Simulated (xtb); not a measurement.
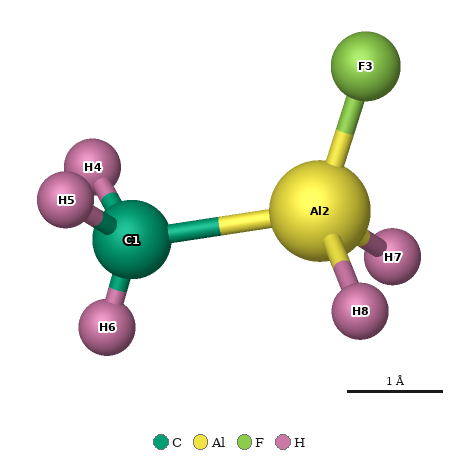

The structure as given in the input (ball-and-stick view, seen at a tilt; atoms are numbered from 1 in the order of the input). Sticks mark near contacts.

Geometry relaxation, with input and output: CH5AlF (charge −1) (part 1 of 3)

CH5AlF, charge −1, computed with GFN2-xTB (xtb 6.7.1).

### Input (struc.xyz)
```
8
CH5AlF
C     -0.57795     0.81598    -0.37180
Al     0.55229    -0.74333     0.24444
F      1.38027    -0.55601     1.62908
H      0.05441     1.80697    -0.35929
H     -1.35610     1.21850     0.44279
H     -1.04917     0.68667    -1.22272
H      1.54214    -1.10089    -0.81697
H     -0.55722    -2.08080     0.35788
```

### File xcontrol
```
$opt
   engine=rf
$end
```

Launch command:
```bash
xtb struc.xyz --input xcontrol --chrg -1 --gfn 2 --opt normal > out.txt
```

### The program's output
```
* xtb version 6.7.1
   ID    Z sym.   atoms
    1    6 C      1
    2   13 Al     2
    3    9 F      3
    4    1 H      4-8

           -------------------------------------------------
          |                Calculation Setup                |
           -------------------------------------------------

          program call               : xtb struc.xyz --input xcontrol --chrg -1 --gfn 2 --opt normal
          coordinate file            : struc.xyz
          omp threads                :                     1

           -------------------------------------------------
          |                 G F N 2 - x T B                 |
           -------------------------------------------------

      * Hamiltonian:
        H0-scaling (s, p, d)           1.850000    2.230000    2.230000
        zeta-weighting                 0.500000
      * Dispersion:
        s8                             2.700000
        a1                             0.520000
        a2                             5.000000
        s9                             5.000000
      * Repulsion:
        kExp                           1.500000    1.000000
        rExp                           1.000000
      * Coulomb:
        alpha                          2.000000
        third order                    shell-resolved
        anisotropic                    true
        a3                             3.000000
        a5                             4.000000
        cn-shift                       1.200000
        cn-exp                         4.000000
        max-rad                        5.000000

          ...................................................
          :                      SETUP                      :
          :.................................................:
          :  # basis functions                  23          :
          :  # atomic orbitals                  22          :
          :  # shells                           12          :
          :  # electrons                        20          :
          :  max. iterations                   250          :
          :  Hamiltonian                  GFN2-xTB          :
          :  restarted?                      false          :
          :  GBSA solvation                  false          :
          :  PC potential                    false          :
          :  electronic temp.          300.0000000     K    :
          :  accuracy                    1.0000000          :
          :  -> integral cutoff          0.2500000E+02      :
          :  -> integral neglect         0.1000000E-07      :
          :  -> SCF convergence          0.1000000E-05 Eh   :
          :  -> wf. convergence          0.1000000E-03 e    :
          :  Broyden damping             0.4000000          :
          :  net charge                         -1          :
          :  unpaired electrons                  0          :
          ...................................................

 iter      E             dE          RMSdq      gap      omega  full diag
   1    -10.7809362 -0.107809E+02  0.710E+00    5.65       0.0  T
   2    -10.8425297 -0.615935E-01  0.570E+00    6.86       1.0  T
   3    -10.8623950 -0.198653E-01  0.352E+00    6.80       1.0  T
   4    -10.8681837 -0.578875E-02  0.251E+00    7.11       1.0  T
   5    -10.8686077 -0.424002E-03  0.105E+00    7.22       1.0  T
   6    -10.8691874 -0.579668E-03  0.115E-01    7.14       1.0  T
   7    -10.8692036 -0.162597E-04  0.507E-02    7.11       1.0  T
   8    -10.8692022  0.146401E-05  0.462E-02    7.12       1.0  T
   9    -10.8692052 -0.305170E-05  0.141E-02    7.12       2.5  T
  10    -10.8692060 -0.787963E-06  0.341E-03    7.12      10.4  T
  11    -10.8692060 -0.538735E-08  0.102E-03    7.12      34.6  T
  12    -10.8692060 -0.330958E-08  0.338E-04    7.12     104.5  T
  13    -10.8692060 -0.311623E-09  0.385E-05    7.12     919.2  T

   *** convergence criteria satisfied after 13 iterations ***

         #    Occupation            Energy/Eh            Energy/eV
      -------------------------------------------------------------
         1        2.0000           -0.5853140             -15.9272
       ...           ...                  ...                  ...
         4        2.0000           -0.2899644              -7.8903
         5        2.0000           -0.2887972              -7.8586
         6        2.0000           -0.2848895              -7.7522
         7        2.0000           -0.2616911              -7.1210
         8        2.0000           -0.2458150              -6.6890
         9        2.0000           -0.1835319              -4.9942
        10        2.0000           -0.1717733              -4.6742 (HOMO)
        11                          0.0897878               2.4433 (LUMO)
        12                          0.1130416               3.0760
        13                          0.1281995               3.4885
        14                          0.1823469               4.9619
        15                          0.1940769               5.2811
       ...                                ...                  ...
        22                          1.3689006              37.2497
      -------------------------------------------------------------
                  HL-Gap            0.2615612 Eh            7.1174 eV
             Fermi-level           -0.0409928 Eh           -1.1155 eV

 SCC (total)                   0 d,  0 h,  0 min,  0.006 sec
 SCC setup                      ...        0 min,  0.000 sec (  2.490%)
 Dispersion                     ...        0 min,  0.000 sec (  0.704%)
 classical contributions        ...        0 min,  0.000 sec (  0.300%)
 integral evaluation            ...        0 min,  0.001 sec ( 16.947%)
 iterations                     ...        0 min,  0.004 sec ( 54.515%)
 molecular gradient             ...        0 min,  0.001 sec ( 22.446%)
 printout                       ...        0 min,  0.000 sec (  2.150%)

         :::::::::::::::::::::::::::::::::::::::::::::::::::::
         ::                     SUMMARY                     ::
         :::::::::::::::::::::::::::::::::::::::::::::::::::::
         :: total energy             -10.779626178691 Eh    ::
         :: gradient norm              0.182434799266 Eh/a0 ::
         :: HOMO-LUMO gap              7.117441870231 eV    ::
         ::.................................................::
         :: SCC energy               -10.869204724307 Eh    ::
         :: -> isotropic ES            0.157319289162 Eh    ::
         :: -> anisotropic ES          0.012252931930 Eh    ::
         :: -> anisotropic XC          0.002905188353 Eh    ::
         :: -> dispersion             -0.004924302596 Eh    ::
         :: repulsion energy           0.089578545616 Eh    ::
         :: add. restraining           0.000000000000 Eh    ::
         :: total charge              -1.000000000000 e     ::
         :::::::::::::::::::::::::::::::::::::::::::::::::::::

      -----------------------------------------------------------
     |                   =====================                   |
     |                        A N C O P T                        |
     |                   =====================                   |
     |               Approximate Normal Coordinate               |
     |                Rational Function Optimizer                |
      -----------------------------------------------------------
      -----------------------------------------------------------
     |                   =====================                   |
     |                        A N C O P T                        |
     |                   =====================                   |
     |               Approximate Normal Coordinate               |
     |                Rational Function Optimizer                |
      -----------------------------------------------------------

          ...................................................
          :                      SETUP                      :
          :.................................................:
          :   optimization level            normal          :
          :   max. optcycles                   200          :
          :   ANC micro-cycles                  20          :
          :   degrees of freedom                18          :
          :.................................................:
          :   RF solver                   davidson          :
          :   write xtbopt.log                true          :
          :   linear?                        false          :
          :   energy convergence         0.5000000E-05 Eh   :
          :   grad. convergence          0.1000000E-02 Eh/α :
          :   maxmium RF displ.          1.0000000          :
          :   Hlow (freq-cutoff)         0.1000000E-01      :
          :   Hmax (freq-cutoff)         5.0000000          :
          :   S6 in model hess.         20.0000000          :
          ...................................................

generating ANC from exact Hessian ...
Using Lindh-Hessian (1995)
 Shifting diagonal of input Hessian by    7.7251084391770008E-003
 Lowest  eigenvalues of input Hessian
    0.000000    0.000000    0.000000    0.000000    0.000000    0.000000
    0.010000    0.011752    0.013441    0.019476    0.022385    0.026172
    0.040396    0.048035    0.063204    0.104371    0.124113    0.154689
 Highest eigenvalues
    0.263021    0.466058    0.711025    0.731176    1.307753    1.523671

........................................................................
.............................. CYCLE    1 ..............................
........................................................................

 iter      E             dE          RMSdq      gap      omega  full diag
   1    -10.8692060 -0.108692E+02  0.565E-06    7.12       0.0  T
   2    -10.8692060 -0.124345E-13  0.371E-06    7.12    9537.7  T
   3    -10.8692060  0.177636E-14  0.238E-06    7.12   14841.8  T
     SCC iter.                  ...        0 min,  0.001 sec
     gradient                   ...        0 min,  0.002 sec
 * total energy  :   -10.7796262 Eh     change       -0.8625989E-11 Eh
   gradient norm :     0.1824348 Eh/α   predicted     0.0000000E+00 (-100.00%)
   displ. norm   :     0.2827337 α      lambda       -0.3285603E-01
   maximum displ.:     0.1360690 α      in ANC's #9, #17, #4, ...

........................................................................
.............................. CYCLE    2 ..............................
........................................................................

 iter      E             dE          RMSdq      gap      omega  full diag
   1    -10.8742731 -0.108743E+02  0.971E-01    7.11       0.0  T
   2    -10.8743747 -0.101593E-03  0.576E-01    7.05       1.0  T
   3    -10.8743857 -0.110561E-04  0.162E-01    7.01       1.0  T
   4    -10.8743883 -0.253088E-05  0.690E-02    7.01       1.0  T
   5    -10.8743884 -0.129106E-06  0.406E-02    7.02       1.0  T
   6    -10.8743888 -0.393008E-06  0.669E-03    7.02       5.3  T
   7    -10.8743888 -0.164474E-07  0.313E-03    7.02      11.3  T
   8    -10.8743888 -0.329244E-08  0.805E-04    7.02      43.9  T
   9    -10.8743888 -0.182792E-09  0.212E-04    7.02     167.0  T
     SCC iter.                  ...        0 min,  0.002 sec
     gradient                   ...        0 min,  0.002 sec
 * total energy  :   -10.8005298 Eh     change       -0.2090365E-01 Eh
   gradient norm :     0.0628432 Eh/α   predicted    -0.1774124E-01 ( -15.13%)
   displ. norm   :     0.2273705 α      lambda       -0.8888982E-02
   maximum displ.:     0.1302586 α      in ANC's #9, #12, #14, ...

........................................................................
.............................. CYCLE    3 ..............................
........................................................................

 iter      E             dE          RMSdq      gap      omega  full diag
   1    -10.8808022 -0.108808E+02  0.646E-01    7.01       0.0  T
   2    -10.8808795 -0.772725E-04  0.427E-01    6.96       1.0  T
   3    -10.8808924 -0.129557E-04  0.216E-01    6.93       1.0  T
   4    -10.8808924  0.460788E-07  0.398E-02    6.94       1.0  T
   5    -10.8808932 -0.815573E-06  0.361E-02    6.94       1.0  T
   6    -10.8808935 -0.340355E-06  0.467E-03    6.94       7.6  T
   7    -10.8808935 -0.201840E-08  0.218E-03    6.94      16.2  T
   8    -10.8808935 -0.119014E-08  0.461E-04    6.94      76.7  T
   9    -10.8808935 -0.316067E-10  0.143E-04    6.94     246.6  T
     SCC iter.                  ...        0 min,  0.002 sec
     gradient                   ...        0 min,  0.001 sec
 * total energy  :   -10.8040031 Eh     change       -0.3473269E-02 Eh
   gradient norm :     0.0212585 Eh/α   predicted    -0.4674254E-02 (  34.58%)
   displ. norm   :     0.1354624 α      lambda       -0.1746099E-02
   maximum displ.:     0.0836109 α      in ANC's #9, #7, #3, ...

........................................................................
.............................. CYCLE    4 ..............................
........................................................................

 iter      E             dE          RMSdq      gap      omega  full diag
   1    -10.8779184 -0.108779E+02  0.677E-01    6.93       0.0  T
   2    -10.8779684 -0.500305E-04  0.488E-01    6.96       1.0  T
   3    -10.8779672  0.117397E-05  0.162E-01    6.99       1.0  T
   4    -10.8779714 -0.412328E-05  0.933E-02    6.98       1.0  T
   5    -10.8779741 -0.277150E-05  0.416E-02    6.98       1.0  T
   6    -10.8779746 -0.456840E-06  0.735E-03    6.98       4.8  T
   7    -10.8779746 -0.459079E-08  0.120E-03    6.98      29.4  T
   8    -10.8779746 -0.292641E-09  0.686E-04    6.98      51.5  T
   9    -10.8779746 -0.845262E-10  0.949E-05    6.98     372.4  T
     SCC iter.                  ...        0 min,  0.002 sec
     gradient                   ...        0 min,  0.002 sec
 * total energy  :   -10.8047827 Eh     change       -0.7795709E-03 Eh
   gradient norm :     0.0101964 Eh/α   predicted    -0.8890713E-03 (  14.05%)
   displ. norm   :     0.0674893 α      lambda       -0.2403116E-03
   maximum displ.:     0.0426760 α      in ANC's #3, #1, #7, ...

........................................................................
.............................. CYCLE    5 ..............................
........................................................................

 iter      E             dE          RMSdq      gap      omega  full diag
   1    -10.8764477 -0.108764E+02  0.412E-01    6.95       0.0  T
   2    -10.8764727 -0.250147E-04  0.363E-01    6.93       1.0  T
   3    -10.8764782 -0.545155E-05  0.209E-01    6.92       1.0  T
   4    -10.8764785 -0.302796E-06  0.515E-02    6.91       1.0  T
   5    -10.8764794 -0.916838E-06  0.803E-03    6.91       4.4  T
   6    -10.8764794 -0.119633E-07  0.199E-03    6.91      17.7  T
   7    -10.8764794 -0.619494E-09  0.651E-04    6.91      54.3  T
   8    -10.8764794  0.729905E-11  0.471E-04    6.91      75.1  T
     SCC iter.                  ...        0 min,  0.003 sec
     gradient                   ...        0 min,  0.003 sec
 * total energy  :   -10.8049056 Eh     change       -0.1228927E-03 Eh
   gradient norm :     0.0064281 Eh/α   predicted    -0.1207031E-03 (  -1.78%)
   displ. norm   :     0.0518192 α      lambda       -0.1263052E-03
   maximum displ.:     0.0270512 α      in ANC's #3, #1, #9, ...

........................................................................
.............................. CYCLE    6 ..............................
........................................................................

 iter      E             dE          RMSdq      gap      omega  full diag
   1    -10.8758849 -0.108759E+02  0.379E-01    6.94       0.0  T
   2    -10.8758951 -0.102610E-04  0.250E-01    6.95       1.0  T
   3    -10.8758953 -0.161532E-06  0.604E-02    6.96       1.0  T
   4    -10.8758956 -0.286762E-06  0.529E-03    6.96       6.7  T
   5    -10.8758956 -0.273194E-07  0.464E-03    6.96       7.6  T
   6    -10.8758956 -0.606397E-08  0.157E-03    6.96      22.6  T
   7    -10.8758956 -0.591065E-10  0.104E-03    6.96      34.0  T
   8    -10.8758956 -0.174897E-09  0.352E-04    6.96     100.5  T
   9    -10.8758956 -0.261320E-10  0.349E-05    6.96    1012.3  T
     SCC iter.                  ...        0 min,  0.006 sec
     gradient                   ...        0 min,  0.004 sec
 * total energy  :   -10.8049639 Eh     change       -0.5837244E-04 Eh
   gradient norm :     0.0036090 Eh/α   predicted    -0.6332435E-04 (   8.48%)
   displ. norm   :     0.0258839 α      lambda       -0.3223748E-04
   maximum displ.:     0.0165222 α      in ANC's #1, #4, #7, ...

........................................................................
.............................. CYCLE    7 ..............................
........................................................................
```

Cost: the xtb run behind this (8 atoms in its input) took 0.15 s of wall time on one thread of Intel Xeon at 2.7 GHz. The host was shared, so the time is rough.
